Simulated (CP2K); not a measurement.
# O 1s spectrum of sulfur dioxide

Sulfur dioxide (SO₂) as a free molecule: its O 1s excitations, computed by linear-response time-dependent DFT in CP2K (PBE with 45 % exact exchange, aug-cc-pVTZ basis) at a relaxed geometry; the core level is corrected by the GW2X method. Each line is drawn as a Gaussian of 0.6 eV full width. The dashed line marks the ionisation threshold.

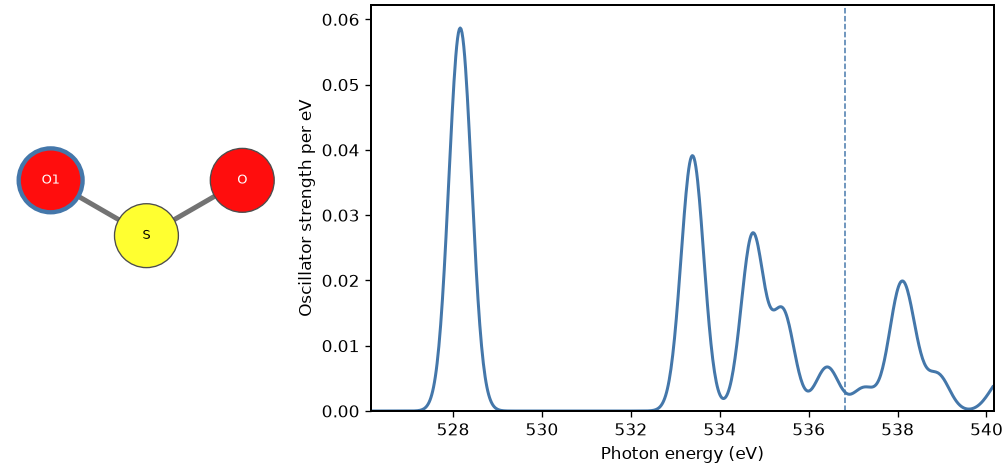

The first maximum lies at 528.2 eV, 8.7 eV below the threshold at 536.8 eV. O1 stands for two atoms with the same bonds; the curves are for one atom. Measured lines are widened by vibrations, which aren't included, and lines and thresholds may lie up to about 3 eV away. Lines above the threshold stand for a continuum and depend on the basis set.

Measured cost: 14 s on 2 threads of Arm Neoverse V2, shared host (CP2K, core-level spectrum, PBEh(45%), all-electron, O2S, 3 atoms, basis aug-cc-pVTZ).
